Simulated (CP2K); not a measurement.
# GaBH3ClO (SMILES O[B](Cl)[GaH2]): PBE/DZVP-MOLOPT-SR-GTH (core potential)

Aim: the vertical ionisation energy of GaBH3ClO at PBE/DZVP-MOLOPT-SR-GTH (core potential), from 2 runs. 

The results are computed with CP2K 2026.2.

**1. The structure to begin with**

GaBH3ClO: 7 atoms, total charge 0, spin state singlet. As SMILES, `O[B](Cl)[GaH2]`. Geometry: relaxed at PBE0-D4/def2-TZVP. This is one conformer, not always the lowest.

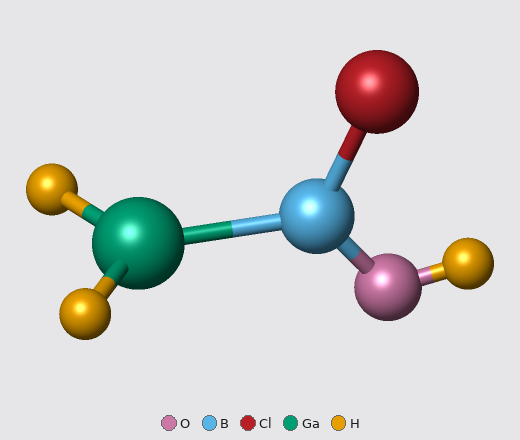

The structure, seen from a chosen angle (oxygen pink, boron blue, chlorine red, gallium teal, hydrogen amber).

**2. A single-point energy at PBE/DZVP-MOLOPT-SR-GTH (core potential)**

run.inp reads:

```
&global
    project run
    run_type ENERGY
    print_level MEDIUM
&end global

&force_eval
    method QUICKSTEP
    &dft
        basis_set_file_name BASIS_MOLOPT
        potential_file_name GTH_POTENTIALS
        &qs
            method GPW
            eps_default 1.0E-10
        &end qs
        &mgrid
            cutoff 400
            rel_cutoff 50
            ngrids 4
        &end mgrid
        &poisson
            periodic NONE
            poisson_solver MULTIPOLE
        &end poisson
        &scf
            scf_guess ATOMIC
            eps_scf 1.0E-06
            max_scf 80
            added_mos 3
            &diagonalization
                algorithm STANDARD
            &end diagonalization
            &mixing
                method BROYDEN_MIXING
                alpha 0.3
                nbuffer 8
            &end mixing
        &end scf
        &xc
            &xc_functional PBE
            &end xc_functional
        &end xc
        &print
            &moments
                periodic F
                reference COM
                max_moment 1
            &end moments
            &mo ON
                energies T
                occupation_numbers T
                ndigits 6
                &each
                    qs_scf 0
                &end each
                add_last NUMERIC
            &end mo
            &hirshfeld OFF
            &end hirshfeld
        &end print
    &end dft
    &subsys
        &cell
            abc 9.2 11.4 9.1
            periodic NONE
        &end cell
        &coord
            O     -0.845500    -1.229100     0.927100
            B     -0.031900    -0.664900     0.017900
            Cl     0.899000    -1.736200    -1.070500
            Ga     0.202400     1.406200    -0.190800
            H     -0.850900    -2.194300     0.905900
            H     -0.691300     2.232500    -1.186100
            H      1.318000     2.185900     0.596500
        &end coord
        &topology
            &center_coordinates
            &end center_coordinates
        &end topology
        &kind O
            basis_set DZVP-MOLOPT-SR-GTH-q6
            potential GTH-PBE-q6
        &end kind
        &kind B
            basis_set DZVP-MOLOPT-SR-GTH-q3
            potential GTH-PBE-q3
        &end kind
        &kind Cl
            basis_set DZVP-MOLOPT-SR-GTH-q7
            potential GTH-PBE-q7
        &end kind
        &kind Ga
            basis_set DZVP-MOLOPT-SR-GTH-q13
            potential GTH-PBE-q13
        &end kind
        &kind H
            basis_set DZVP-MOLOPT-SR-GTH-q1
            potential GTH-PBE-q1
        &end kind
    &end subsys
&end force_eval
```

The run is started by

```sh
$ OMP_NUM_THREADS=1 cp2k.psmp -i run.inp > run.out 2>&1
```

Standard output:

```text
CP2K| version string:                                       CP2K version 2026.2
[...]
 GLOBAL| Method name                                                        CP2K
[...]
 GLOBAL| Run type                                                         ENERGY
[...]
 DFT| Spin restricted Kohn-Sham (RKS) calculation                            RKS
 DFT| Multiplicity                                                             1
[...]
 DFT| Charge                                                                   0
[...]
 FUNCTIONAL| PBE:
 QS| Method:                                                                 GPW
[...]
 QS| Density cutoff [a.u.]:                                                200.0
[...]
 QS| Relative density cutoff [a.u.]:                                        25.0
[...]
                             - Atoms:                                          7
[...]
                             - Spherical basis functions:                     79
[...]
 Number of electrons:                                                         32
[...]
     1 NoMix/Diag. 0.30E+00    1.1     0.99849528      -109.7930320538 -1.10E+02
[...]
    20 Broy./Diag. 0.30E+00    1.4     0.00000096      -110.2036444778  3.97E-06
  *** SCF run converged in    20 steps ***
[...]
  Overlap energy of the core charge distribution:               0.00000141959451
  Self energy of the core charge distribution:               -182.82475371582188
  Core Hamiltonian energy:                                     52.33749560135302
  Hartree energy:                                              38.97117236023232
  Exchange-correlation energy:                                -18.68756014310967
  Total energy:                                              -110.20364447775168
[...]
                     Mulliken Population Analysis
 #  Atom  Element  Kind  Atomic population                           Net charge
       1     O        1          6.158065                             -0.158065
       2     B        2          2.906274                              0.093726
       3     Cl       3          7.113468                             -0.113468
       4     Ga       4         13.175069                             -0.175069
       5     H        5          0.840784                              0.159216
       6     H        5          0.903182                              0.096818
       7     H        5          0.903157                              0.096843
 # Total charge                             32.000000                  0.000000
[...]
  Dipole moment [Debye]
    X= -0.4691344E+00 Y= -0.1221105E+01 Z=  0.4988219E+00  Total=      1.4000029
 ENERGY| Total FORCE_EVAL ( QS ) energy [hartree]           -110.203644477751681
[...]
```

It took 28 s on 1 thread of Arm Neoverse V2, shared host; peak memory 1.5 GiB.

**3. The doublet cation**

molecule.xyz reads:

```xyz
7

O     -0.845500    -1.229100     0.927100
B     -0.031900    -0.664900     0.017900
Cl     0.899000    -1.736200    -1.070500
Ga     0.202400     1.406200    -0.190800
H     -0.850900    -2.194300     0.905900
H     -0.691300     2.232500    -1.186100
H      1.318000     2.185900     0.596500
```

molecule.inp reads:

```
&GLOBAL
    PROJECT_NAME molecule
    RUN_TYPE ENERGY
    PRINT_LEVEL MEDIUM
&END GLOBAL

&FORCE_EVAL
    METHOD Quickstep
    &DFT
        BASIS_SET_FILE_NAME BASIS_MOLOPT
        POTENTIAL_FILE_NAME GTH_POTENTIALS
        CHARGE 1
        MULTIPLICITY 2
        SPIN_POLARIZED T
        &QS
            METHOD GPW
            EPS_DEFAULT 1.0E-10
        &END QS
        &MGRID
            CUTOFF 400
            REL_CUTOFF 50
            NGRIDS 4
        &END MGRID
        &POISSON
            PERIODIC NONE
            POISSON_SOLVER MULTIPOLE
        &END POISSON
        &SCF
            SCF_GUESS ATOMIC
            EPS_SCF 1.0E-05
            MAX_SCF 40
            &OT ON
                MINIMIZER DIIS
                PRECONDITIONER FULL_ALL
            &END OT
            &OUTER_SCF
                EPS_SCF 1.0E-05
                MAX_SCF 2
            &END OUTER_SCF
        &END SCF
        &XC
            &XC_FUNCTIONAL PBE
            &END XC_FUNCTIONAL
        &END XC
        &PRINT
            &MOMENTS
                PERIODIC F
                REFERENCE COM
                MAX_MOMENT 1
            &END MOMENTS
            &MO_CUBES
                NLUMO 2
                NHOMO -1
                WRITE_CUBE F
            &END MO_CUBES
            &HIRSHFELD OFF
            &END HIRSHFELD
        &END PRINT
    &END DFT
    &SUBSYS
        &CELL
            ABC [angstrom] 9.2 11.4 9.1
            PERIODIC NONE
        &END CELL
        &TOPOLOGY
            COORD_FILE_NAME molecule.xyz
            COORD_FILE_FORMAT XYZ
            &CENTER_COORDINATES
            &END CENTER_COORDINATES
        &END TOPOLOGY
        &KIND O
            BASIS_SET DZVP-MOLOPT-SR-GTH-q6
            POTENTIAL GTH-PBE-q6
        &END KIND
        &KIND B
            BASIS_SET DZVP-MOLOPT-SR-GTH-q3
            POTENTIAL GTH-PBE-q3
        &END KIND
        &KIND Cl
            BASIS_SET DZVP-MOLOPT-SR-GTH-q7
            POTENTIAL GTH-PBE-q7
        &END KIND
        &KIND Ga
            BASIS_SET DZVP-MOLOPT-SR-GTH-q13
            POTENTIAL GTH-PBE-q13
        &END KIND
        &KIND H
            BASIS_SET DZVP-MOLOPT-SR-GTH-q1
            POTENTIAL GTH-PBE-q1
        &END KIND
    &END SUBSYS
&END FORCE_EVAL
```

The run is started by

```sh
$ OMP_NUM_THREADS=1 cp2k.psmp -i molecule.inp > molecule.out 2>&1
```

Standard output:

```text
CP2K| version string:                                       CP2K version 2026.2
[...]
 GLOBAL| Method name                                                        CP2K
[...]
 GLOBAL| Run type                                                         ENERGY
[...]
 DFT| Spin unrestricted (spin-polarized) Kohn-Sham calculation               UKS
 DFT| Multiplicity                                                             2
[...]
 DFT| Charge                                                                   1
[...]
 FUNCTIONAL| PBE:
 QS| Method:                                                                 GPW
[...]
 QS| Density cutoff [a.u.]:                                                200.0
[...]
 QS| Relative density cutoff [a.u.]:                                        25.0
[...]
                             - Atoms:                                          7
[...]
                             - Spherical basis functions:                     79
[...]
 Number of electrons:                                                         16
[...]
     1 OT DIIS     0.15E+00    1.8     0.13237132      -106.5296242534 -1.07E+02
[...]
    29 OT DIIS     0.15E+00    2.0     0.00000780      -109.8591280403 -1.30E-07
  *** SCF run converged in    29 steps ***
[...]
  Overlap energy of the core charge distribution:               0.00000141959451
  Self energy of the core charge distribution:               -182.82475371582188
  Core Hamiltonian energy:                                     52.00854385358993
  Hartree energy:                                              39.32714492692242
  Exchange-correlation energy:                                -18.37006452461292
  Total energy:                                              -109.85912804032793
[...]
                     Mulliken Population Analysis
 #  Atom  Element  Kind  Atomic population (alpha,beta) Net charge  Spin moment
       1     O        1         3.047553     3.047233    -0.094785     0.000320
       2     B        2         1.592809     1.237806     0.169385     0.355003
       3     Cl       3         3.548726     3.314859     0.136415     0.233867
       4     Ga       4         6.463831     6.228657     0.307512     0.235174
       5     H        5         0.407525     0.386386     0.206089     0.021139
       6     H        5         0.469534     0.392903     0.137563     0.076632
       7     H        5         0.470022     0.392156     0.137821     0.077866
 # Total charge and spin       16.000000    15.000000     1.000000     1.000000
[...]
  Dipole moment [Debye]
    X= -0.3720043E+00 Y= -0.5846130E+00 Z=  0.4114649E+00  Total=      0.8058927
[...]
 HOMO - LUMO gap [eV] :    0.584169
 ENERGY| Total FORCE_EVAL ( QS ) energy [hartree]           -109.859128040327931
[...]
```

Run time: 59 s. Hardware: 1 thread of Arm Neoverse V2, shared host; peak memory 1.1 GiB.

**4. Outcome**

Level: PBE/DZVP-MOLOPT-SR-GTH (core potential).

```
                                          quantity          value
                    singlet GaBH3ClO: total energy  -110.20364 Eh
                   singlet GaBH3ClO: dipole moment         1.40 D
                     singlet GaBH3ClO: HOMO energy       -6.34 eV
                     singlet GaBH3ClO: LUMO energy       -2.38 eV
                   singlet GaBH3ClO: HOMO–LUMO gap        3.96 eV
                      doublet cation: total energy  -109.85913 Eh
doublet cation: HOMO energy (highest over α and β)      -12.94 eV
 doublet cation: LUMO energy (lowest over α and β)      -12.36 eV
                              doublet cation: ⟨S²⟩          0.753
vertical ionisation energy (to the doublet cation)       9.375 eV
```

In words: The vertical ionisation energy comes to 9.37 eV (905 kJ/mol). The negative HOMO energy of the first species, 6.34 eV, lies 3.03 eV below that difference.
